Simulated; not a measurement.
# InCl₃ monolayer: electron bands

InCl₃ monolayer; a = 6.459 Å in the plane. The bands below were computed with PBE (a plane-wave cutoff of 420 eV and 12 × 12 × 1 k-points). Zero is the top of the valence band.

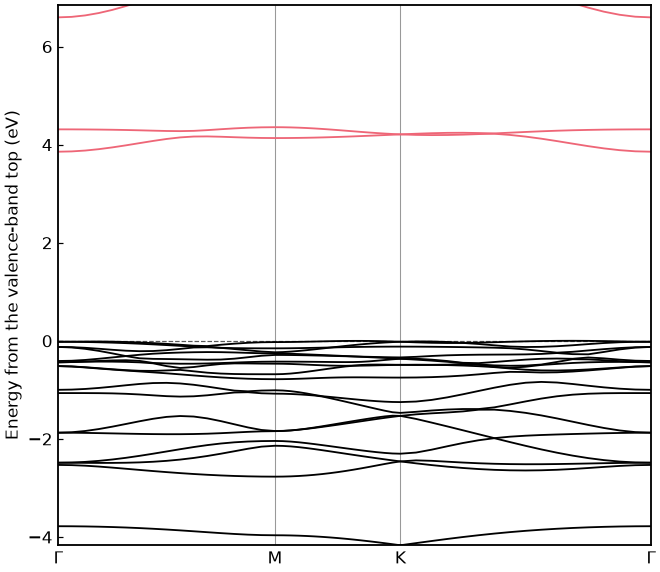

**Where on the path does the valence band peak?** Between Γ and K (about 31 % of the way from Γ). Another maximum, between K and M (about 31 % of the way from K), lies only 2 meV lower.

**Where is the bottom of the conduction band?** At Γ.

**Is the gap on this path direct, and how large is it?** Indirect, 3.86 eV; the smallest vertical gap is 3.88 eV.

Gaps from PBE tend to fall short of measured ones, often by a third or more. Spin–orbit coupling is left out.

Measured cost: 23 s on 4 threads of Intel Xeon 6975P-C (Granite Rapids), shared host (SCF, bands and DOS, PBE-D4, InCl3, 8 atoms, k-mesh 12×12×1, cutoff 420 eV).
